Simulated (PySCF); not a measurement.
# SiHCl: single-point calculation

The run: single-point calculation of SiHCl. Method and program: RKS B3LYP-D4/def2-TZVPP, density fitting (PySCF 2.14.0).

The geometry comes from this level: PBE0-D4/def2-TZVP.

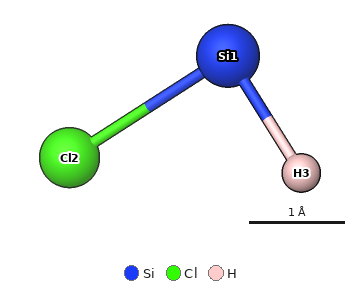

The input geometry (ball-and-stick view, seen at a tilt; atoms are numbered from 1 in the order of the input). Bond lengths as drawn: Cl–Si 2.08 Å and H–Si 1.53 Å.

### Results in brief

| quantity | value |
| --- | --- |
| outcome | converged |
| total energy | −20417.9085 eV |
| dispersion energy | −0.0875 eV |
| hardware | 4 threads of Intel Xeon @ 2.50GHz, 11 GiB of memory available, shared host |
| wall time | 3.1 s (CPU time 7.8 s) |
| peak memory | 0.4 GiB |

### Input file
```python
import json, numpy as np
from pyscf import gto, scf, dft, mp, cc
EV, BOHR = 27.211386245988, 0.529177210903
mol = gto.M(atom="""
Si -0.751955 0.913909 0.390033
Cl 0.847967 1.642615 -0.715899
H -1.529152 0.414630 -0.829198
""", basis="def2-tzvpp", charge=0, spin=0, max_memory=7225, verbose=0)
def mean_field(mol, dm=None):
    mf = dft.RKS(mol, xc="b3lypg").density_fit()
    mf.conv_tol = 1e-9; mf.grids.level = 4
    mf.kernel(dm0=dm)
    if not mf.converged: mf = mf.newton().run(mf.mo_coeff, mf.mo_occ)
    assert mf.converged
    return mf
def d4(mol):
    from pyscf.dispersion.dftd4 import DFTD4Dispersion
    real = gto.M(atom=[(mol.atom_pure_symbol(i), mol.atom_coord(i)) for i in range(3)], unit='B', charge=mol.charge, spin=None, basis='def2-svp', verbose=0)
    r = DFTD4Dispersion(real, xc="b3lyp", atm=True).get_dispersion(grad=True); return r["energy"], r["gradient"]
def energy_and_gradient(mol, dm=None):
    mf = mean_field(mol, dm); e, g = d4(mol)
    return mf, (mf.e_tot + e) * EV, (mf.nuc_grad_method().kernel()[:3] + g) * EV / BOHR
out = {}
mf = mean_field(mol); e = d4(mol)[0]
out.update(energy=(mf.e_tot + e) * EV, converged=True, dispersion=e * EV)
out['s2'] = mf.spin_square()[0]; out['nelec'] = mol.nelec
print(f"Total energy {out['energy']:.6f} eV, <S^2> {out['s2']:.4f}")
json.dump(out, open("out.json", "w"), default=float)
```

Launched with:
```bash
OMP_NUM_THREADS=4 python run.py
```

### Log
```
Total energy -20417.908476 eV, <S^2> 0.0000
```
